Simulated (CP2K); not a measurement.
# The C K edge of carbonyl fluoride in the gas phase

The C K edge of one free molecule of carbonyl fluoride (COF₂), computed by linear-response time-dependent DFT in CP2K (PBE with 45 % exact exchange, aug-cc-pVTZ basis) at a relaxed geometry; the core level is corrected by the GW2X method. Each line is drawn as a Gaussian of 0.6 eV full width. The dashed line marks the ionisation threshold.

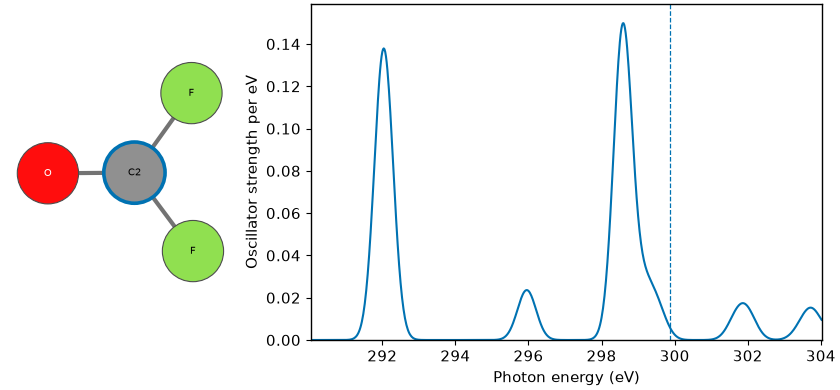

The first maximum lies at 292.0 eV, 7.8 eV below the threshold at 299.9 eV. C 1s lines computed in this way lie anywhere from about right to 2.5 eV too high, depending on the molecule; vibrations are left out. Above the threshold the continuum is cut into single lines by the finite basis, so their positions mean little.

Cost of the run (CP2K, core-level spectrum, PBEh(45%), all-electron, CF2O, 4 atoms, basis aug-cc-pVTZ): 23 s of wall time on 2 threads of Arm Neoverse V1, shared host.
